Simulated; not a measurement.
Single-point calculation of Ga46BiN48 (part 1 of 2)

Ga46BiN48 (defect cell, 95 atoms in the cell), computed with DFT, HSE06, PAW, plane waves (unnamed code).

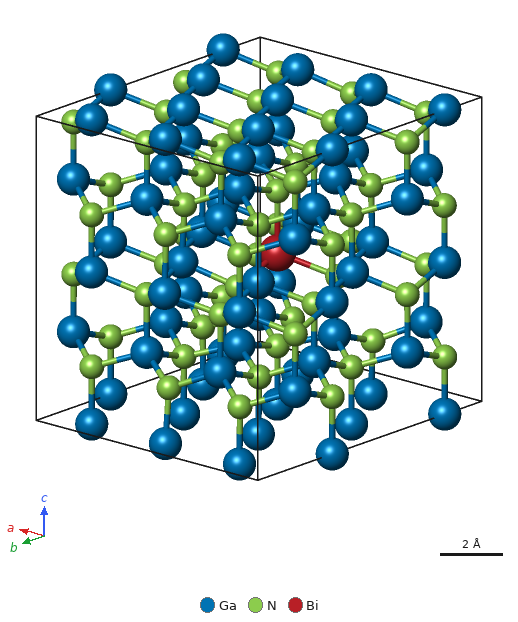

The structure (ball-and-stick view of the cell of the calculation, seen at an oblique angle). An atom can appear more than once, as a periodic image. Near neighbours in the periodic cell (some may lie outside the picture): Ga has 4 N at 1.85 to 2.00 Å; N has 4 Ga at 1.90 to 1.99 Å; N has 3 Ga at 1.85 to 1.88 Å; N has 1 Bi at 2.09 to 2.12 Å and 3 Ga at 1.96 to 2.00 Å; Bi has 4 N at 2.09 to 2.12 Å.

### Results in brief

- outcome: converged
- electrons treated: 853
- free energy: −204905.3702 eV
- Fermi energy: 10.281 eV
- net moment of the cell: 1.00 μB
- largest force (length of the vector): 0.534 eV/Å
- hardware: 1 × NVIDIA H100 80GB HBM3, 4 threads of AMD EPYC, 65 GiB of memory available, shared host
- wall time: 2.5 min (CPU time 6.2 min)
- peak memory: 4.6 GiB

### Notes

Warnings of the run: the gap may close elsewhere in the zone; the state was not tested for a lower one. Spin–orbit coupling is left out, which matters for Bi. The k-point mesh is coarse for a cell of this size, so the results may not be converged.

### The input
```yaml
crystal:
  lattice:
    - [9.548238, 0.000000, 0.000000]
    - [0.000000, 11.025355, 0.000000]
    - [0.000000, 0.000000, 10.371236]
  atoms:
    - { symbol: Ga, position: [0.168803, 0.081757, 0.248933] }
    - { symbol: Ga, position: [0.165478, 0.082815, 0.749851] }
    - { symbol: Ga, position: [0.000179, 0.331406, 0.247466] }
    - { symbol: Ga, position: [0.000011, 0.332210, 0.751220] }
    - { symbol: Ga, position: [0.499963, 0.083068, 0.745774] }
    - { symbol: Ga, position: [0.331380, 0.329417, 0.240101] }
    - { symbol: Ga, position: [0.326893, 0.329851, 0.755778] }
    - { symbol: Ga, position: [0.165579, 0.584002, 0.249561] }
    - { symbol: Ga, position: [0.166056, 0.584258, 0.751278] }
    - { symbol: Ga, position: [0.999657, 0.834060, 0.248648] }
    - { symbol: Ga, position: [0.999842, 0.833999, 0.750208] }
    - { symbol: Ga, position: [0.830112, 0.082041, 0.248742] }
    - { symbol: Ga, position: [0.834181, 0.082843, 0.749935] }
    - { symbol: Ga, position: [0.669943, 0.329455, 0.239855] }
    - { symbol: Ga, position: [0.673282, 0.329786, 0.755858] }
    - { symbol: Ga, position: [0.500071, 0.588739, 0.240142] }
    - { symbol: Ga, position: [0.499968, 0.590393, 0.755772] }
    - { symbol: Ga, position: [0.334982, 0.837858, 0.247903] }
    - { symbol: Ga, position: [0.333233, 0.835399, 0.749622] }
    - { symbol: Ga, position: [0.834431, 0.584323, 0.249531] }
    - { symbol: Ga, position: [0.833854, 0.584322, 0.751284] }
    - { symbol: Ga, position: [0.664195, 0.838220, 0.247833] }
    - { symbol: Ga, position: [0.666473, 0.835430, 0.749645] }
    - { symbol: Ga, position: [0.999939, 0.165531, 0.499446] }
    - { symbol: Ga, position: [0.999838, 0.165382, 0.001035] }
    - { symbol: Ga, position: [0.333815, 0.157100, 0.498428] }
    - { symbol: Ga, position: [0.334508, 0.163269, 0.000648] }
    - { symbol: Ga, position: [0.159758, 0.418478, 0.501464] }
    - { symbol: Ga, position: [0.165850, 0.417076, 0.000835] }
    - { symbol: Ga, position: [0.000084, 0.668244, 0.500261] }
    - { symbol: Ga, position: [0.999989, 0.667400, 0.000246] }
    - { symbol: Ga, position: [0.666396, 0.157072, 0.498270] }
    - { symbol: Ga, position: [0.665404, 0.163439, 0.001514] }
    - { symbol: Ga, position: [0.500196, 0.417187, 0.000509] }
    - { symbol: Ga, position: [0.327556, 0.673879, 0.500893] }
    - { symbol: Ga, position: [0.331436, 0.669712, 0.000712] }
    - { symbol: Ga, position: [0.165403, 0.916999, 0.498944] }
    - { symbol: Ga, position: [0.166335, 0.917050, 0.999385] }
    - { symbol: Ga, position: [0.840810, 0.418648, 0.501521] }
    - { symbol: Ga, position: [0.834488, 0.417269, 0.000871] }
    - { symbol: Ga, position: [0.672514, 0.673956, 0.500861] }
    - { symbol: Ga, position: [0.668537, 0.669793, 0.000763] }
    - { symbol: Ga, position: [0.499941, 0.921334, 0.495700] }
    - { symbol: Ga, position: [0.499798, 0.917913, 0.001149] }
    - { symbol: Ga, position: [0.834514, 0.916954, 0.498889] }
    - { symbol: Ga, position: [0.833389, 0.917109, 0.999464] }
    - { symbol: N, position: [0.999752, 0.165484, 0.188574] }
    - { symbol: N, position: [0.999919, 0.167261, 0.687164] }
    - { symbol: N, position: [0.317707, 0.171196, 0.180851], spin: 0.111 }
    - { symbol: N, position: [0.330895, 0.168067, 0.688623] }
    - { symbol: N, position: [0.164881, 0.418558, 0.188366] }
    - { symbol: N, position: [0.166446, 0.417450, 0.688489] }
    - { symbol: N, position: [0.000086, 0.667375, 0.188355] }
    - { symbol: N, position: [0.000036, 0.666835, 0.688032] }
    - { symbol: N, position: [0.680779, 0.171212, 0.181613], spin: 0.111 }
    - { symbol: N, position: [0.669009, 0.168078, 0.688551] }
    - { symbol: N, position: [0.500398, 0.417957, 0.192192] }
    - { symbol: N, position: [0.500107, 0.417249, 0.701777], spin: 0.111 }
    - { symbol: N, position: [0.330027, 0.666763, 0.188245] }
    - { symbol: N, position: [0.333081, 0.666488, 0.687951] }
    - { symbol: N, position: [0.165244, 0.915944, 0.187195] }
    - { symbol: N, position: [0.165938, 0.916529, 0.686719] }
    - { symbol: N, position: [0.836256, 0.419451, 0.188380] }
    - { symbol: N, position: [0.833787, 0.417533, 0.688523] }
    - { symbol: N, position: [0.669872, 0.667176, 0.188293] }
    - { symbol: N, position: [0.666893, 0.666543, 0.687956] }
    - { symbol: N, position: [0.499325, 0.902534, 0.180565], spin: 0.111 }
    - { symbol: N, position: [0.499875, 0.915045, 0.687309] }
    - { symbol: N, position: [0.834123, 0.915998, 0.187219] }
    - { symbol: N, position: [0.833844, 0.916555, 0.686729] }
    - { symbol: N, position: [0.164261, 0.082381, 0.437336] }
    - { symbol: N, position: [0.165356, 0.082749, 0.936236] }
    - { symbol: N, position: [0.000099, 0.332377, 0.436882] }
    - { symbol: N, position: [0.000008, 0.333064, 0.938343] }
    - { symbol: N, position: [0.500025, 0.085070, 0.449509], spin: 0.111 }
    - { symbol: N, position: [0.499878, 0.083231, 0.934123] }
    - { symbol: N, position: [0.319569, 0.327453, 0.432773], spin: 0.111 }
    - { symbol: N, position: [0.333349, 0.334122, 0.940536] }
    - { symbol: N, position: [0.166684, 0.583441, 0.438851] }
    - { symbol: N, position: [0.166409, 0.583480, 0.938303] }
    - { symbol: N, position: [0.999840, 0.832649, 0.437252] }
    - { symbol: N, position: [0.999784, 0.832978, 0.937654] }
    - { symbol: N, position: [0.835655, 0.082191, 0.437322] }
    - { symbol: N, position: [0.834131, 0.082802, 0.936339] }
    - { symbol: N, position: [0.681004, 0.327447, 0.432722], spin: 0.111 }
    - { symbol: N, position: [0.666781, 0.334143, 0.940583] }
    - { symbol: N, position: [0.499961, 0.597001, 0.433106], spin: 0.111 }
    - { symbol: N, position: [0.499900, 0.585117, 0.941587] }
    - { symbol: N, position: [0.332189, 0.835621, 0.436940] }
    - { symbol: N, position: [0.331788, 0.833914, 0.935985] }
    - { symbol: N, position: [0.833204, 0.583607, 0.438874] }
    - { symbol: N, position: [0.833400, 0.583640, 0.938265] }
    - { symbol: N, position: [0.667401, 0.835631, 0.436881] }
    - { symbol: N, position: [0.667681, 0.833999, 0.936032] }
    - { symbol: Bi, position: [0.500495, 0.415818, 0.497470], spin: 0.111 }
  symmetry: { detect: false }
kpoints:
  mp_grid: { grid: [1, 1, 1], shift: [0.25, 0.25, 0.25] }
hamiltonian:
  xc: hse06
magnetization:
  spin_polarized: true
scf:
  occupations: { method: fermi_dirac, width: 0.01 }
output:
  forces: true
  eigenvalues: true
  populations: true
  eigenstates: { kpoints: [[0.25, 0.25, 0.25]], e_range: [-6.0, 6.0], localisation: true }
```

Command:
```bash
dft run in.yaml --threads 4 --pin off --max-ram 61750MiB --runs-dir r --events-out ev --progress --plain --backend cuda --devices 0, --max-vram 37GiB
```

### Output
```
Pseudopotentials: kind: paw
Functional definition: HSE06
  parameter a = 0.25
  parameter omega = 0.11/bohr
  exchange = pbe_x - a*pbe_x_sr(omega) + a*exact_x_sr(omega)
  correlation = pbe_c
Crystal: 95 atoms, lattice volume = 1091.808 Å³
Basis set: ecut = 420 eV, 21341 PW (Γ), exchange–correlation on 128×150×144 points (8 copies of the dense FFT grid, shifted against one another)
Bands: 522, of which v1, the nominal top of the filled ones, is band 427 counted from 1 (426 counted from 0)
Symmetry: 1 space group operations
k-points: 1
Non-local potential: Ga, projectors of the file, l = 0: 2, l = 1: 2, l = 2: 3, l = 3: 1
Non-local potential: N, projectors of the file, l = 0: 2, l = 1: 2, l = 2: 1
Non-local potential: Bi, projectors of the file, l = 0: 2, l = 1: 2, l = 2: 2, l = 3: 2
PAW form: soft (Blöchl's): semilocal exchange-correlation on the pseudo side does not see the compensation charge
PAW frozen core: Ga, regenerated for the run's functional, and the local potential with it (the file was generated under x = pbe(κ = 0.804, μ = 0.2195149727645171), c = pbe(β = 0.06672455060314922))
PAW frozen core: N, regenerated for the run's functional, and the local potential with it (the file was generated under x = pbe(κ = 0.804, μ = 0.2195149727645171), c = pbe(β = 0.06672455060314922))
PAW frozen core: Bi, regenerated for the run's functional, and the local potential with it (the file was generated under x = pbe(κ = 0.804, μ = 0.2195149727645171), c = pbe(β = 0.06672455060314922))
PAW one-centre angular grid: Ga, 590 points (default); XC on 64 Gauss nodes
PAW one-centre angular grid: N, 110 points (default); XC on 64 Gauss nodes
PAW one-centre angular grid: Bi, 590 points (default); XC on 64 Gauss nodes
Initial density: superposition of atomic densities (chi_scale 0.1, normalization cell, long waves kept (reshape's long-wave potential 0.17 eV rms))
Starting moments: Σ|m| = 0.999 μB on 9 of 95 sites
Initial wavefunctions: pseudopotential atomic-orbital guess
Functional: x = pbe(κ = 0.804, μ = 0.2195149727645171), c = pbe(β = 0.06672455060314922), warm-up for x = pbe(κ = 0.804, μ = 0.2195149727645171) + 0.25 (exact − pbe) at short range (hse, ω = 0.20786987370883472 Å⁻¹), c = pbe(β = 0.06672455060314922); HSE06 as pw.x's `hse` composes it (authors' and Libxc's form: `xc: wpbeh`)
iter 1 solved again at ethr=1.47e-2 eV; its pass at ethr=1.00e-1 eV (dr2=1.26e2 eV) is discarded
SCF iter   1: F=—  HF=-204913.691088 eV  |F-HF|=—  |Δ(HF+E_count)|=         —  Δρ=5.35e-2 (↑5.35e-2 ↓5.32e-2)  dr2=1.26e2  dr2_m=2.11e-1  M=0.991 μB ∫|m|=1.132 μB  β_m=0.30  ethr=1.47e-2  ⟨swp⟩=3.0  Hψ=5112  notcnv=0
preconditioner: auto → none  [insulator: Δε(μ)=0.108 eV  Ē_g=16.935 eV  σ=0.010 eV  W_gap=0.99  n_scr=330 (ndim 8)  ℏωp=32.8 eV  f_vac=0.002  D(μ)=0.88/eV (n_scr^D=0)]
SCF iter   2: F=—  HF=-204881.566411 eV  |F-HF|=—  |Δ(HF+E_count)|=    3.21e1  Δρ=2.67e-2 (↑2.36e-2 ↓2.67e-2)  dr2=2.02e1  dr2_m=1.94e-1  M=0.994 μB ∫|m|=1.110 μB  β_m=0.30  ethr=1.47e-2  ⟨swp⟩=4.0  Hψ=2587  notcnv=0
SCF iter   3: F=—  HF=-204882.333874 eV  |F-HF|=—  |Δ(HF+E_count)|=   7.67e-1  Δρ=2.05e-2 (↑1.73e-2 ↓2.05e-2)  dr2=1.59e1  dr2_m=1.69e-1  M=1.000 μB ∫|m|=1.139 μB  β_m=0.30  ethr=2.37e-3  ⟨swp⟩=13.0  Hψ=2844  notcnv=0  defer=8
SCF iter   4: F=—  HF=-204879.678079 eV  |F-HF|=—  |Δ(HF+E_count)|=    2.66e0  Δρ=1.28e-2 (↑1.11e-2 ↓1.28e-2)  dr2=3.57e0  dr2_m=9.80e-2  M=1.000 μB ∫|m|=1.132 μB  β_m=0.30  ethr=1.86e-3  ⟨swp⟩=14.0  Hψ=2482  notcnv=0  defer=4
SCF iter   5: F=—  HF=-204880.226735 eV  |F-HF|=—  |Δ(HF+E_count)|=   5.49e-1  Δρ=1.30e-2 (↑8.76e-3 ↓1.30e-2)  dr2=8.14e0  dr2_m=8.67e-2  M=0.995 μB ∫|m|=1.121 μB  β_m=0.30  ethr=4.19e-4  ⟨swp⟩=9.0  Hψ=2736  notcnv=0  defer=19
SCF iter   6: F=—  HF=-204879.634331 eV  |F-HF|=—  |Δ(HF+E_count)|=   5.92e-1  Δρ=1.04e-2 (↑3.25e-3 ↓1.04e-2)  dr2=3.29e0  dr2_m=1.95e-1  M=1.000 μB ∫|m|=1.152 μB  β_m=0.30  ethr=4.19e-4  ⟨swp⟩=13.0  Hψ=2284  notcnv=1  defer=1
SCF iter   7: F=—  HF=-204879.516708 eV  |F-HF|=—  |Δ(HF+E_count)|=   1.18e-1  Δρ=7.07e-3 (↑1.50e-3 ↓7.07e-3)  dr2=1.20e0  dr2_m=1.18e-1  M=1.000 μB ∫|m|=1.149 μB  β_m=0.30  ethr=3.86e-4  ⟨swp⟩=15.0  Hψ=2417  notcnv=0
SCF iter   8: F=—  HF=-204879.437161 eV  |F-HF|=—  |Δ(HF+E_count)|=   7.95e-2  Δρ=4.82e-3 (↑9.97e-4 ↓4.82e-3)  dr2=5.37e-1  dr2_m=5.48e-2  M=1.000 μB ∫|m|=1.136 μB  β_m=0.30  ethr=1.41e-4  ⟨swp⟩=5.0  Hψ=2223  notcnv=0  defer=2
SCF iter   9: F=—  HF=-204879.411476 eV  |F-HF|=—  |Δ(HF+E_count)|=   2.57e-2  Δρ=2.94e-3 (↑8.99e-4 ↓2.94e-3)  dr2=2.07e-1  dr2_m=1.99e-2  M=1.000 μB ∫|m|=1.130 μB  β_m=0.30  ethr=6.30e-5  ⟨swp⟩=9.0  Hψ=2268  notcnv=0  defer=3
SCF iter  10: F=—  HF=-204879.421729 eV  |F-HF|=—  |Δ(HF+E_count)|=   1.03e-2  Δρ=5.38e-3 (↑7.67e-4 ↓5.38e-3)  dr2=6.74e-1  dr2_m=7.01e-2  M=1.000 μB ∫|m|=1.144 μB  β_m=0.30  ethr=2.42e-5  ⟨swp⟩=11.0  Hψ=2463  notcnv=0  defer=5
SCF iter  11: F=—  HF=-204879.407407 eV  |F-HF|=—  |Δ(HF+E_count)|=   1.43e-2  Δρ=2.85e-3 (↑4.97e-4 ↓2.85e-3)  dr2=1.61e-1  dr2_m=2.29e-2  M=1.000 μB ∫|m|=1.136 μB  β_m=0.30  ethr=2.42e-5  ⟨swp⟩=7.0  Hψ=2360  notcnv=0  defer=2
iter 12 solved again at ethr=2.89e-7 eV; its pass at ethr=1.89e-5 eV (dr2=2.47e-3 eV) is discarded
SCF iter  12: F=—  HF=-204879.402442 eV  |F-HF|=—  |Δ(HF+E_count)|=   4.97e-3  Δρ=5.53e-4 (↑3.82e-4 ↓5.53e-4)  dr2=2.80e-3  dr2_m=1.85e-3  M=1.000 μB ∫|m|=1.134 μB  β_m=0.30  ethr=2.89e-7  ⟨swp⟩=6.5  Hψ=4837  notcnv=0  defer=41
Mixer restart at iter 12: flushing history
spin-set hold released at iteration 12 (site moments contracting): the magnetisation degrees of freedom join the quasi-Newton model from the next iteration; the mixer history was flushed
SCF iter  13: F=—  HF=-204879.404455 eV  |F-HF|=—  |Δ(HF+E_count)|=   2.01e-3  Δρ=1.38e-3 (↑3.31e-4 ↓1.38e-3)  dr2=4.30e-2  dr2_m=5.12e-3  M=1.000 μB ∫|m|=1.137 μB  β_m=0.18  ethr=2.89e-7  ⟨swp⟩=7.5  Hψ=2544  notcnv=0  defer=14  recentre
SCF iter  14: F=—  HF=-204879.403154 eV  |F-HF|=—  |Δ(HF+E_count)|=   1.30e-3  Δρ=8.32e-4 (↑3.31e-4 ↓8.32e-4)  dr2=1.53e-2  dr2_m=2.21e-3  M=1.000 μB ∫|m|=1.137 μB  β_m=0.13  ethr=2.89e-7  ⟨swp⟩=7.5  Hψ=2418  notcnv=0  defer=9
SCF iter  15: F=—  HF=-204879.403131 eV  |F-HF|=—  |Δ(HF+E_count)|=   2.38e-5  Δρ=4.72e-4 (↑2.47e-4 ↓4.72e-4)  dr2=2.71e-3  dr2_m=1.06e-3  M=1.000 μB ∫|m|=1.138 μB  β_m=0.07  ethr=2.89e-7  ⟨swp⟩=6.0  Hψ=2011  notcnv=0  defer=4
SCF iter  16: F=—  HF=-204879.403258 eV  |F-HF|=—  |Δ(HF+E_count)|=   1.27e-4  Δρ=2.47e-4 (↑2.01e-4 ↓2.47e-4)  dr2=1.97e-4  dr2_m=4.64e-4  M=1.000 μB ∫|m|=1.140 μB  β_m=0.03  ethr=2.89e-7  ⟨swp⟩=6.0  Hψ=1948  notcnv=0  defer=4
SCF iter  17: F=—  HF=-204879.403441 eV  |F-HF|=—  |Δ(HF+E_count)|=   1.83e-4  Δρ=1.62e-4 (↑1.47e-4 ↓1.62e-4)  dr2=7.82e-5  dr2_m=2.24e-4  M=1.000 μB ∫|m|=1.142 μB  β_m=0.11  ethr=2.31e-8  ⟨swp⟩=6.5  Hψ=2013  notcnv=0  defer=3
SCF iter  18: F=—  HF=-204879.403648 eV  |F-HF|=—  |Δ(HF+E_count)|=   2.07e-4  Δρ=8.53e-5 (↑3.48e-5 ↓8.53e-5)  dr2=1.18e-4  dr2_m=2.62e-5  M=1.000 μB ∫|m|=1.148 μB  β_m=0.22  ethr=9.17e-9  ⟨swp⟩=7.0  Hψ=2404  notcnv=0  defer=4
Initial density: handed on by an earlier stage of this run
Starting moments: Σ|m| = 0.999 μB on 9 of 95 sites; this step starts from the density that it was given
Initial wavefunctions: those handed on with the density
Functional: x = pbe(κ = 0.804, μ = 0.2195149727645171) + 0.25 (exact − pbe) at short range (hse, ω = 0.20786987370883472 Å⁻¹), c = pbe(β = 0.06672455060314922); HSE06 as pw.x's `hse` composes it (authors' and Libxc's form: `xc: wpbeh`)
Exchange kernel: α = 0.2500, screened, ω = 0.2079 Å⁻¹, Wigner–Seitz truncation, v(0) = 917.3980 eV·Å³, q-mesh 1×1×1, nearest image of the exchange supercell L = 9.55 Å, pair-density grid 48×54×50, without the augmentation charges, whose exchange is taken in its separable form (sized by the pseudopotential files, 64×75×72 at the most), smooth part of the exchange summed in real space on grids 64×78
Frozen-core exchange: fock
preconditioner: auto → none  [insulator: Δε(μ)=0.574 eV  Ē_g=19.698 eV  σ=0.010 eV  W_gap=1.00  n_scr=330 (ndim 8)  ℏωp=32.8 eV  f_vac=0.014  D(μ)=0.00/eV (n_scr^D=0)]
hybrid outer 1: dexx = +5.316e-1 eV, tail = 1.42e-3 eV
preconditioner: auto → none  [insulator: Δε(μ)=0.624 eV  Ē_g=19.526 eV  σ=0.010 eV  W_gap=1.00  n_scr=330 (ndim 8)  ℏωp=32.8 eV  f_vac=0.016  D(μ)=0.00/eV (n_scr^D=0)]
hybrid outer 2: dexx = +1.987e-4 eV, tail = 1.17e-6 eV, Δε = 1.32e-2 eV (about 7.63e-4 eV left of the loop's levels), ΔF = 3.22e-2 eV/Å (tail 4.29e-3)
preconditioner: auto → none  [insulator: Δε(μ)=0.627 eV  Ē_g=19.526 eV  σ=0.010 eV  W_gap=1.00  n_scr=330 (ndim 8)  ℏωp=32.8 eV  f_vac=0.016  D(μ)=0.00/eV (n_scr^D=0)]
SCF iter   7: F=—  HF=-204905.370196 eV  |F-HF|=—  |Δ(HF+E_count)|=   1.69e-9  Δρ=8.49e-7 (↑3.74e-7 ↓8.49e-7)  dr2=1.19e-8  dr2_m=3.24e-9  M=1.000 μB ∫|m|=1.259 μB  β_m=0.59  ethr=1.23e-11  ⟨swp⟩=7.5  Hψ=2274  notcnv=0  defer=4
SCF iter   8: F=—  HF=-204905.370196 eV  |F-HF|=—  |Δ(HF+E_count)|=   7.60e-9  Δρ=4.49e-7 (↑2.19e-7 ↓4.49e-7)  dr2=5.36e-9  dr2_m=6.86e-10  M=1.000 μB ∫|m|=1.259 μB  β_m=0.60  ethr=2.26e-12 (applied; sched 1.00e-12)  ⟨swp⟩=7.0  Hψ=2226  notcnv=0
SCF iter   9: F=—  HF=-204905.370196 eV  |F-HF|=—  |Δ(HF+E_count)|=  7.28e-10  Δρ=2.79e-7 (↑1.19e-7 ↓2.79e-7)  dr2=1.47e-9  dr2_m=3.05e-10  M=1.000 μB ∫|m|=1.259 μB  β_m=0.72  ethr=2.28e-12 (applied; sched 1.00e-12)  ⟨swp⟩=8.5  Hψ=1953  notcnv=0
SCF iter  10: F=—  HF=-204905.370196 eV  |F-HF|=—  |Δ(HF+E_count)|=  4.66e-10  Δρ=2.17e-7 (↑1.06e-7 ↓2.17e-7)  dr2=1.38e-9  dr2_m=1.51e-10  M=1.000 μB ∫|m|=1.259 μB  β_m=0.72  ethr=2.28e-12 (applied; sched 1.00e-12)  ⟨swp⟩=8.5  Hψ=1937  notcnv=0
SCF iter  11: F=—  HF=-204905.370196 eV  |F-HF|=—  |Δ(HF+E_count)|=  5.82e-11  Δρ=1.14e-7 (↑6.97e-8 ↓1.14e-7)  dr2=3.16e-10  dr2_m=5.91e-11  M=1.000 μB ∫|m|=1.259 μB  β_m=0.74  ethr=4.09e-12 (applied; sched 1.00e-12)  ⟨swp⟩=3.0  Hψ=1901  notcnv=0
SCF iter  12: F=-204905.370196 eV  HF=-204905.370196 eV  |F-HF|=8.73e-11  |Δ(HF+E_count)|=  2.91e-11  Δρ=8.88e-8 (↑3.74e-8 ↓8.88e-8)  dr2=2.48e-10  dr2_m=2.01e-11  M=1.000 μB ∫|m|=1.259 μB  ethr=2.29e-12 (applied; sched 1.00e-12)  ⟨swp⟩=10.0  Hψ=1916  notcnv=0
SCF 4 converged in 12 iterations: F = -204905.370196 eV  dr2 = 2.48e-10
  Residual-converged pass: ⟨swp⟩=3.0  Hψ=2039  notcnv=0  max |occ|·‖R‖ = 2.1e-7 eV (tolerance 2.7e-7 eV)  dr2=2.42e-10  dr2_m=2.18e-11  dr2_onsite=8.72e-12  max |Δocc| = 9.8e-23
  greatest PAW one-centre occupation: 0.996 electrons in one spin orbital (limit 2), on the Ga atom at site 13 (counted from 0), in its partial waves of l = 2
hybrid outer 3: dexx = +3.601e-6 eV, tail = 3.21e-8 eV, Δε = 1.71e-3 eV (about 3.18e-4 eV left of the loop's levels), ΔF = 2.92e-3 eV/Å (tail 1.19e-3)
```
